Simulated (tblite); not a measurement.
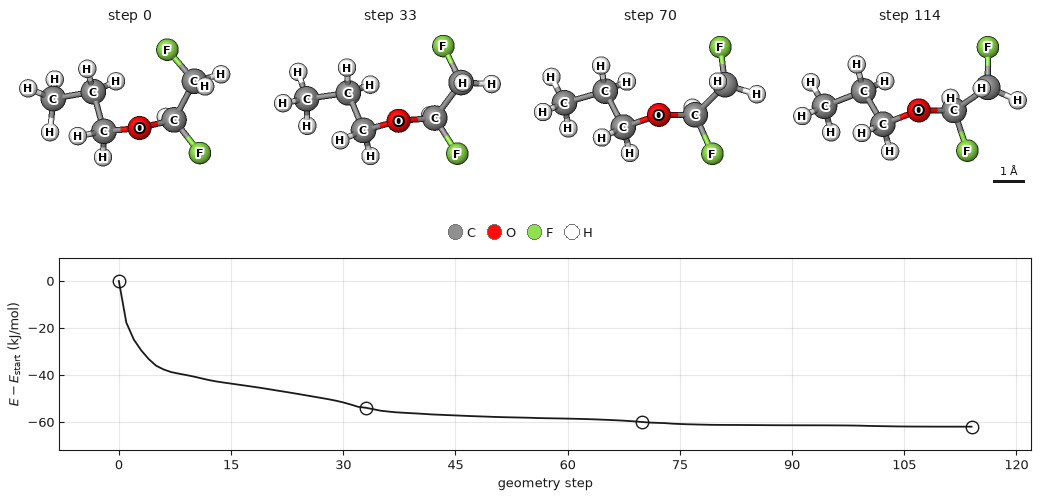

Frames of a relaxation of C5H10F2O, marked on the history of the run. A ball-and-stick model, seen at a tilt.

Computed with GFN2-xTB geometry optimisation, gas phase (tblite). 

**Describe the path.**

The energy falls by 61.9 kJ/mol in 114 geometry steps. An F atom moves most after the best rigid fit: 1.33 Å. Largest moves by element: F 1.33 Å, H 1.17 Å, O 0.57 Å, C 0.52 Å. Some distances before and after: C–O 1.357 → 1.429 Å, C–H 1.130 → 1.092 Å, C–F 1.377 → 1.394 Å, C–H 1.106 → 1.091 Å. Bond angles that change, for instance: C–C–H 104.3° → 110.1°, C–C–H 115.0° → 109.9°, H–C–H 112.7° → 107.8°. Groups turn about C–O by about 45°, C–C by about 35°, C–C by about 35°. The run took 1.1 s on 1 thread of Arm Neoverse N1, with other jobs on the host. From step 0 to 33: an H atom moves most (0.66 Å), energy −53.9 kJ/mol. From step 33 to 70: an F atom moves most (0.57 Å), energy −6.07 kJ/mol. From step 70 to 114: F atoms move most (0.34 Å), energy −1.98 kJ/mol.

```csv
step,"E − E(0), kJ/mol"
0,0.00
1,-17.68
2,-24.90
3,-29.52
4,-33.22
5,-36.05
6,-37.63
7,-38.72
8,-39.39
9,-39.98
10,-40.63
15,-43.62
21,-46.50
26,-49.15
32,-53.51
37,-55.82
43,-56.89
48,-57.55
54,-58.09
59,-58.46
65,-59.01
70,-59.96
76,-60.92
81,-61.20
87,-61.32
92,-61.36
98,-61.46
103,-61.78
109,-61.93
114,-61.95
```
